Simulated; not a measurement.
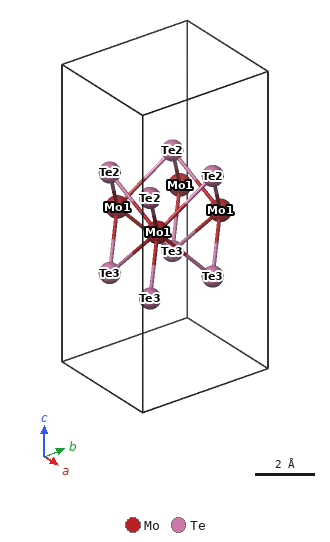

Fig. 1: The structure (ball-and-stick view of the 2 × 2 repeat of the cell, with the vacuum cut short, seen slightly off an axis; atoms are numbered from 1 in the order of the input).

Single-point calculation, with input and output: MoTe2

System: MoTe2 (slab, 3 atoms in the cell).
Method: DFT, HSE06 with spin-orbit coupling, plane waves, PAW (unnamed code).

The run did not end well. The geometry comes from this level: r2SCAN. Figures and captions count atoms from 1; the log counts them from 0 in places.

**What the program printed**
```
scf.n_extra_bands = 8 over 46 filled bands (N_el = 46.0): the run solves 54 bands
Engine: dft, aarch64-unknown-linux-gnu
Pseudopotentials: kind: paw_fr
Pseudopotential: Mo, paw_fr, valence charge 14, recommended cutoff 420 eV (normal), Mo.paw#standard-fr
Pseudopotential: Te, paw_fr, valence charge 16, recommended cutoff 420 eV (normal), Te.paw#standard-fr
Functional definition: HSE06
  parameter a = 0.25
  parameter omega = 0.11/bohr
  exchange = pbe_x - a*pbe_x_sr(omega) + a*exact_x_sr(omega)
  correlation = pbe_c
non-collinear run that drives no moment, with spin-orbit: no starting moment large enough to seed its density (crystal.atoms[].spin), no starting occupations that ask for one, no magnetisation constraint and no magnetic field, so the semilocal B_xc is pinned to zero
Crystal: 3 atoms, lattice volume = 346.373 Å³
Basis set: ecut = 420 eV, 6699 PW (Γ)
Bands: 54, of which v1, the nominal top of the filled ones, is band 46 counted from 1 (45 counted from 0)
Symmetry: 12 space group operations + 12 with time reversal
Magnetic group: BNS 187.210 (UNI 1440), of the structure as read, at distance tolerance 7.0e-5 Å
k-points: 7 of 36 (time reversal used)
Projection manifold: j_resolved (fully-relativistic pseudo-atomic orbitals)
Non-local potential: Mo, projectors of the file, l = 0: 3, l = 1: 4, l = 2: 4, l = 3: 2
Non-local potential: Te, projectors of the file, l = 0: 2, l = 1: 4, l = 2: 4, l = 3: 4
PAW form: soft (Blöchl's): semilocal exchange-correlation on the pseudo side does not see the compensation charge
PAW frozen core: Mo, regenerated for the run's functional, and the local potential with it (the file was generated under x = pbe(κ = 0.804, μ = 0.2195149727645171), c = pbe(β = 0.06672455060314922))
PAW frozen core: Te, regenerated for the run's functional, and the local potential with it (the file was generated under x = pbe(κ = 0.804, μ = 0.2195149727645171), c = pbe(β = 0.06672455060314922))
PAW one-centre angular grid: Mo, 590 points (default); XC on 96 Gauss nodes
PAW one-centre angular grid: Te, 590 points (default); XC on 96 Gauss nodes
Initial density: superposition of atomic densities (neutral atoms: chi_scale 0, normalization atom)
Initial wavefunctions: pseudopotential atomic-orbital guess
Functional: x = pbe(κ = 0.804, μ = 0.2195149727645171), c = pbe(β = 0.06672455060314922), warm-up for x = pbe(κ = 0.804, μ = 0.2195149727645171) + 0.25 (exact − pbe) at short range (hse, ω = 0.20786987370883472 Å⁻¹), c = pbe(β = 0.06672455060314922); HSE06 as pw.x's `hse` composes it (authors' and Libxc's form: `xc: wpbeh`)
iter 1 solved again at ethr=5.33e-3 eV; its pass at ethr=1.00e-1 eV (dr2=2.45e0 eV) is discarded
SCF iter   1: F=—  HF=-18923.973902 eV  |F-HF|=—  |Δ(HF+E_count)|=         —  Δρ=2.32e-2  dr2=2.56e0  dr2_m=0.00e0 (ungated)  ethr=5.33e-3  |M|=0.00e0 ∫|m|=0.00e0 μB  |m|>n=0.0e0 m-floor=0.0e0 τ_xc=0.0e0  β_m=0.30  ⟨swp⟩=3.4  Hψ=2103  notcnv=0
preconditioner: auto → none  [insulator: Δε(μ)=0.935 eV  Ē_g=7.079 eV  σ=0.020 eV  W_gap=1.00  n_scr=18 (ndim 8)  ℏωp=8.5 eV  f_vac=0.748  D(μ)=0.00/eV (n_scr^D=0)]
SCF iter   2: F=—  HF=-18923.541143 eV  |F-HF|=—  |Δ(HF+E_count)|=   4.33e-1  Δρ=1.14e-2  dr2=1.67e0  dr2_m=0.00e0 (ungated)  ethr=5.33e-3  |M|=0.00e0 ∫|m|=0.00e0 μB  |m|>n=0.0e0 m-floor=0.0e0 τ_xc=0.0e0  β_m=0.28  ⟨swp⟩=3.4  Hψ=905  notcnv=0
SCF iter   3: F=—  HF=-18923.433068 eV  |F-HF|=—  |Δ(HF+E_count)|=   1.08e-1  Δρ=1.16e-2  dr2=8.95e-1  dr2_m=0.00e0 (ungated)  ethr=3.64e-3  |M|=0.00e0 ∫|m|=0.00e0 μB  |m|>n=0.0e0 m-floor=0.0e0 τ_xc=0.0e0  β_m=0.25  ⟨swp⟩=4.0  Hψ=921  notcnv=0
SCF iter   4: F=—  HF=-18923.326090 eV  |F-HF|=—  |Δ(HF+E_count)|=   1.07e-1  Δρ=5.14e-3  dr2=9.29e-2  dr2_m=0.00e0 (ungated)  ethr=1.95e-3  |M|=0.00e0 ∫|m|=0.00e0 μB  |m|>n=0.0e0 m-floor=0.0e0 τ_xc=0.0e0  β_m=0.45  ⟨swp⟩=3.0  Hψ=800  notcnv=0
iter 5 solved again at ethr=1.00e-5 eV; its pass at ethr=2.02e-4 eV (dr2=4.62e-3 eV) is discarded
SCF iter   5: F=—  HF=-18923.318164 eV  |F-HF|=—  |Δ(HF+E_count)|=   7.93e-3  Δρ=1.07e-3  dr2=5.32e-3  dr2_m=0.00e0 (ungated)  ethr=1.00e-5  |M|=0.00e0 ∫|m|=0.00e0 μB  |m|>n=0.0e0 m-floor=0.0e0 τ_xc=0.0e0  β_m=0.61  ⟨swp⟩=3.6  Hψ=1811  notcnv=0
eigensolver tolerance schedule calibrated: the retry pair's looser diagonalisation under-reported the residual by θ = 0.13 (0.10/decade); ethr = c·dr2/N_el runs at the constant in force after the calibration composes with the one it found (an armed cap, an earlier calibration), c = 9.9e-2
SCF iter   6: F=—  HF=-18923.317573 eV  |F-HF|=—  |Δ(HF+E_count)|=   5.91e-4  Δρ=2.70e-4  dr2=1.23e-4  dr2_m=0.00e0 (ungated)  ethr=1.00e-5  |M|=0.00e0 ∫|m|=0.00e0 μB  |m|>n=0.0e0 m-floor=0.0e0 τ_xc=0.0e0  β_m=0.62  ⟨swp⟩=3.1  Hψ=845  notcnv=0
SCF iter   7: F=-18923.317574 eV  HF=-18923.317616 eV  |F-HF|=4.28e-5  |Δ(HF+E_count)|=   4.32e-5  Δρ=8.97e-5  dr2=5.02e-5  dr2_m=0.00e0 (ungated)  ethr=2.64e-7  |M|=0.00e0 ∫|m|=0.00e0 μB  |m|>n=0.0e0 m-floor=0.0e0 τ_xc=0.0e0  ⟨swp⟩=4.0  Hψ=1039  notcnv=0
SCF 1 stopped early in 7 iterations: F = -18923.317574 eV  dr2 = 5.02e-5
  greatest PAW one-centre occupation: 0.998 electrons in one spin orbital (limit 2), on the Mo atom at site 0 (counted from 0), in its partial waves of l = 0
Projection manifold: j_resolved (fully-relativistic pseudo-atomic orbitals)
Initial density: handed on by an earlier stage of this run
Initial wavefunctions: those handed on with the density
Functional: x = pbe(κ = 0.804, μ = 0.2195149727645171) + 0.25 (exact − pbe) at short range (hse, ω = 0.20786987370883472 Å⁻¹), c = pbe(β = 0.06672455060314922); HSE06 as pw.x's `hse` composes it (authors' and Libxc's form: `xc: wpbeh`)
Exchange kernel: α = 0.2500, screened, ω = 0.2079 Å⁻¹, Wigner–Seitz truncation, v(0) = 1046.2150 eV·Å³, q-mesh 6×6×1, nearest image of the exchange supercell L = 21.37 Å, pair-density grid 24×24×216, without the augmentation charges, whose exchange is taken in its separable form by FFT convolution over the k-point mesh (the finest that the files' search goes to), smooth part of the exact exchange by density-matrix convolution
Frozen-core exchange: fock
SCF iter   1: F=—  HF=-18922.368997 eV  |F-HF|=—  |Δ(HF+E_count)|=         —  Δρ=5.06e-3  dr2=2.08e-1  dr2_m=0.00e0 (ungated)  ethr=1.09e-6  |M|=0.00e0 ∫|m|=0.00e0 μB  |m|>n=0.0e0 m-floor=0.0e0 τ_xc=0.0e0  β_m=0.30  ⟨swp⟩=9.9  Hψ=1886  notcnv=0
preconditioner: auto → none  [insulator: Δε(μ)=1.275 eV  Ē_g=7.853 eV  σ=0.020 eV  W_gap=1.00  n_scr=18 (ndim 8)  ℏωp=8.5 eV  f_vac=0.754  D(μ)=0.00/eV (n_scr^D=0)]
SCF iter   2: F=—  HF=-18922.337649 eV  |F-HF|=—  |Δ(HF+E_count)|=   3.13e-2  Δρ=9.78e-4  dr2=4.67e-3  dr2_m=0.00e0 (ungated)  ethr=1.09e-6  |M|=0.00e0 ∫|m|=0.00e0 μB  |m|>n=0.0e0 m-floor=0.0e0 τ_xc=0.0e0  β_m=0.52  ⟨swp⟩=5.1  Hψ=1378  notcnv=0
SCF iter   3: F=—  HF=-18922.344469 eV  |F-HF|=—  |Δ(HF+E_count)|=   6.82e-3  Δρ=4.21e-4  dr2=1.29e-3  dr2_m=0.00e0 (ungated)  ethr=1.09e-6  |M|=0.00e0 ∫|m|=0.00e0 μB  |m|>n=0.0e0 m-floor=0.0e0 τ_xc=0.0e0  β_m=0.52  ⟨swp⟩=4.6  Hψ=1139  notcnv=0
SCF iter   4: F=—  HF=-18922.344236 eV  |F-HF|=—  |Δ(HF+E_count)|=   2.32e-4  Δρ=1.80e-4  dr2=4.92e-4  dr2_m=0.00e0 (ungated)  ethr=1.09e-6  |M|=0.00e0 ∫|m|=0.00e0 μB  |m|>n=0.0e0 m-floor=0.0e0 τ_xc=0.0e0  β_m=0.65  ⟨swp⟩=3.0  Hψ=826  notcnv=0
SCF iter   5: F=—  HF=-18922.344181 eV  |F-HF|=—  |Δ(HF+E_count)|=   5.52e-5  Δρ=1.31e-5  dr2=4.35e-5  dr2_m=0.00e0 (ungated)  ethr=8.84e-7  |M|=0.00e0 ∫|m|=0.00e0 μB  |m|>n=0.0e0 m-floor=0.0e0 τ_xc=0.0e0  β_m=0.70  ⟨swp⟩=3.0  Hψ=735  notcnv=0
SCF iter   6: F=—  HF=-18922.344444 eV  |F-HF|=—  |Δ(HF+E_count)|=   2.63e-4  Δρ=8.81e-5  dr2=1.04e-4  dr2_m=0.00e0 (ungated)  ethr=3.80e-9  |M|=0.00e0 ∫|m|=0.00e0 μB  |m|>n=0.0e0 m-floor=0.0e0 τ_xc=0.0e0  β_m=0.70  ⟨swp⟩=5.3  Hψ=1428  notcnv=0
SCF iter   7: F=-18922.344429 eV  HF=-18922.344429 eV  |F-HF|=4.25e-8  |Δ(HF+E_count)|=   1.54e-5  Δρ=5.04e-6  dr2=1.73e-6  dr2_m=0.00e0 (ungated)  ethr=3.80e-9  |M|=0.00e0 ∫|m|=0.00e0 μB  |m|>n=0.0e0 m-floor=0.0e0 τ_xc=0.0e0  ⟨swp⟩=4.6  Hψ=1152  notcnv=0
SCF 2 stopped early in 7 iterations: F = -18922.344429 eV  dr2 = 1.73e-6
hybrid outer 1: dexx = +9.069e-3 eV, tail = 1.14e-4 eV
Projection manifold: j_resolved (fully-relativistic pseudo-atomic orbitals)
Exchange kernel: α = 0.2500, screened, ω = 0.2079 Å⁻¹, Wigner–Seitz truncation, v(0) = 1046.2150 eV·Å³, q-mesh 6×6×1, nearest image of the exchange supercell L = 21.37 Å, pair-density grid 24×24×216, without the augmentation charges, whose exchange is taken in its separable form by FFT convolution over the k-point mesh (the finest that the files' search goes to), smooth part of the exact exchange by density-matrix convolution
Frozen-core exchange: fock
SCF iter   1: F=—  HF=-18922.344527 eV  |F-HF|=—  |Δ(HF+E_count)|=         —  Δρ=2.50e-5  dr2=3.18e-6  dr2_m=0.00e0 (ungated)  ethr=1.24e-6  |M|=0.00e0 ∫|m|=0.00e0 μB  |m|>n=0.0e0 m-floor=0.0e0 τ_xc=0.0e0  β_m=0.30  ⟨swp⟩=3.0  Hψ=773  notcnv=0
preconditioner: auto → none  [insulator: Δε(μ)=1.237 eV  Ē_g=7.774 eV  σ=0.020 eV  W_gap=1.00  n_scr=18 (ndim 8)  ℏωp=8.5 eV  f_vac=0.754  D(μ)=0.00/eV (n_scr^D=0)]
SCF iter   2: F=—  HF=-18922.344527 eV  |F-HF|=—  |Δ(HF+E_count)|=   5.92e-7  Δρ=1.62e-5  dr2=1.05e-6  dr2_m=0.00e0 (ungated)  ethr=6.44e-9  |M|=0.00e0 ∫|m|=0.00e0 μB  |m|>n=0.0e0 m-floor=0.0e0 τ_xc=0.0e0  β_m=0.65  ⟨swp⟩=4.0  Hψ=1082  notcnv=0
SCF iter   3: F=—  HF=-18922.344527 eV  |F-HF|=—  |Δ(HF+E_count)|=   2.91e-8  Δρ=1.04e-5  dr2=6.99e-7  dr2_m=0.00e0 (ungated)  ethr=1.81e-9  |M|=0.00e0 ∫|m|=0.00e0 μB  |m|>n=0.0e0 m-floor=0.0e0 τ_xc=0.0e0  β_m=0.57  ⟨swp⟩=3.7  Hψ=837  notcnv=0
iter 4 solved again at ethr=9.61e-11 eV; its pass at ethr=1.05e-9 eV (dr2=4.42e-8 eV) is discarded
SCF iter   4: F=—  HF=-18922.344527 eV  |F-HF|=—  |Δ(HF+E_count)|=   1.64e-7  Δρ=2.72e-6  dr2=1.94e-7  dr2_m=0.00e0 (ungated)  ethr=9.61e-11  |M|=0.00e0 ∫|m|=0.00e0 μB  |m|>n=0.0e0 m-floor=0.0e0 τ_xc=0.0e0  β_m=0.79  ⟨swp⟩=3.4  Hψ=1577  notcnv=0
SCF iter   5: F=-18922.344528 eV  HF=-18922.344528 eV  |F-HF|=5.40e-8  |Δ(HF+E_count)|=   9.21e-7  Δρ=4.45e-6  dr2=9.00e-8  dr2_m=0.00e0 (ungated)  ethr=9.61e-11  |M|=0.00e0 ∫|m|=0.00e0 μB  |m|>n=0.0e0 m-floor=0.0e0 τ_xc=0.0e0  ⟨swp⟩=5.1  Hψ=1067  notcnv=0
SCF 3 converged in 5 iterations: F = -18922.344528 eV  dr2 = 9.00e-8
```

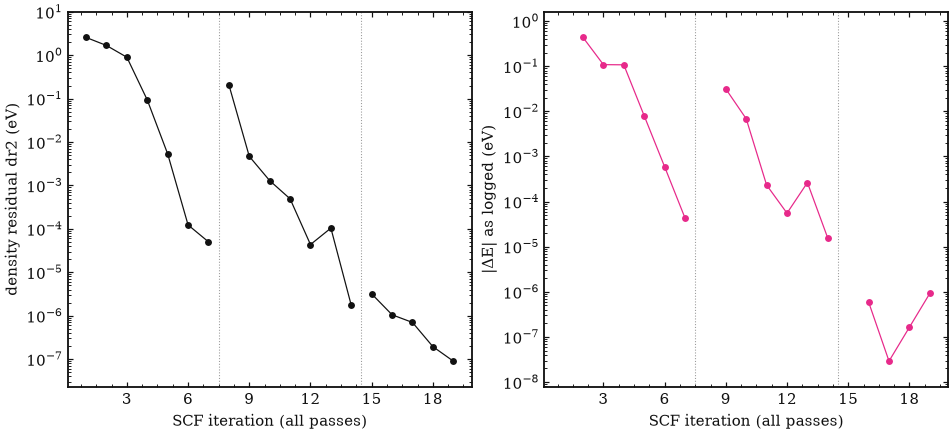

Fig. 2: Convergence of the self-consistent field: density residual dr2 and size of the energy change against the SCF iteration. The run starts with a semilocal functional; after that each stretch between dotted lines is one SCF of the hybrid functional between two exact rebuilds of the exchange operator by the outer loop. Early passes are stopped at a loose threshold. The passes take 7, 7 and 5 iterations.

```
hybrid outer 2: dexx = +1.351e-6 eV, tail = 2.04e-7 eV, Δε = 1.39e-3 eV (about 1.32e-4 eV left of the loop's levels)
NSCF: frozen V_eff on 3 k-points
```

This output came from the following input.

**Input**
```yaml
crystal:
  lattice:
    - [3.5613615028, 0.0, 0.0]
    - [-1.7806807514, 3.0842295335, 0.0]
    - [0.0, 0.0, 31.5341825584]
  atoms:
    - { symbol: Mo, position: [0.3333333333, 0.6666666667, 0.2854045759] }
    - { symbol: Te, position: [0.6666666667, 0.3333333333, 0.3421377286] }
    - { symbol: Te, position: [0.6666666667, 0.3333333333, 0.2286714232] }
  periodic: [true, true, false]
kpoints:
  mp_grid: { grid: [6, 6, 1] }
  band_path:
    path: [[0.0, 0.0, 0.0], [0.5, 0.0, 0.0], [0.3333333333, 0.3333333333, 0.0]]
    npoints: 1
hamiltonian:
  xc: hse06
scf:
  occupations: { method: fermi_dirac, width: 0.02 }
  n_extra_bands: 8
magnetization:
  noncollinear: true
  spin_orbit: true
output:
  eigenvalues: true
  write_density: true
  write_potential: true
  elf: true
  volumetric_format: npy
```

Command:
```bash
dft run input.yaml --threads 4 --pin off --max-ram 7372MiB --backend cpu --events-out ev --progress --plain --runs-dir out
```

**What the run reported**

```json
{"quantity": "outcome", "value": "stopped at the time limit"}
{"quantity": "hardware", "value": "4 threads of Arm Neoverse V1, 24 GiB of memory available, shared host"}
{"quantity": "wall time", "value": "13 min (CPU time 50 min)"}
{"quantity": "peak memory", "value": "6 GiB"}
```

**Diagnosis**

The run was cut off by its time limit, so the output is incomplete.
